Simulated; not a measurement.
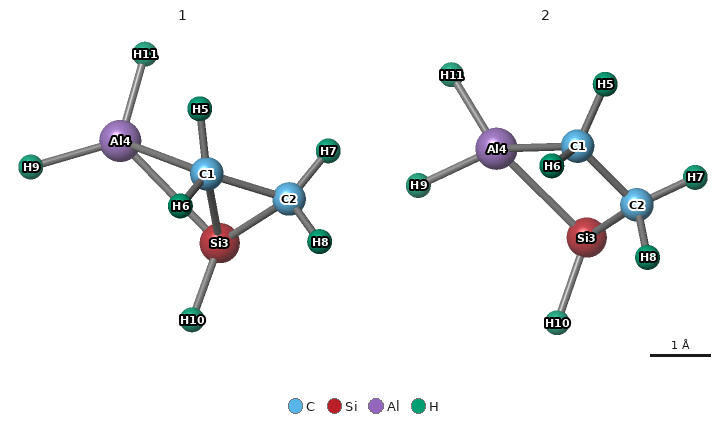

Two geometries of C₂H₇AlSi, drawn at one scale. One is the start of a relaxation, the other its converged end. The picture is a ball-and-stick view, seen at a tilt.

The calculation used RKS B3LYP-D4/def2-SVP. Set-up: no spin polarisation; force threshold 0.02 eV/Å; at most 50 steps.

Question: Which geometry has the lower energy?

Answer: Structure 1 is the relaxed one. The run was meant to prepare an end point of a later path (hydrogen shift) calculation, from a guessed geometry; whether the relaxed structure still is that end point isn't judged here. The largest move after the best rigid fit is that of H11, 1.01 Å. Largest moves by element: H 1.01 Å, C 0.50 Å, Al 0.45 Å, Si 0.21 Å. Among the contacts that change: C1–Si3 2.555 → 2.108 Å, C1–Al4 1.956 → 2.278 Å, Si3–Al4 2.220 → 2.397 Å, C1–H6 1.175 → 1.095 Å. Bond angles that change, for instance: H9–Al4–H11 75.7° → 123.0°, Al4–C1–H5 114.0° → 76.4°, C1–Al4–H9 147.5° → 115.6°. Among other motions, torsion angles change about C2–Si3 by about 30°. The energy falls by 61.2 kcal/mol in 13 accepted moves (14 points after the start). Largest force component: 3.7 eV/Å at the start, 0.014 eV/Å at the end. The line search rejected the trial step at point 8 of the run, counted from 0.

Cost: the B3LYP-D4/def2-SVP relaxation behind this (11 atoms in its input) needed 38 s of wall time on 2 threads of Arm Neoverse V1, with a peak memory of 0.21 GiB. Launch command: `dft run input.yaml --threads 2 --pin off --max-ram 3072MiB --backend cpu --events-out ev --progress --plain --runs-dir out`. The host was shared, so the time is rough. The program was a development build.
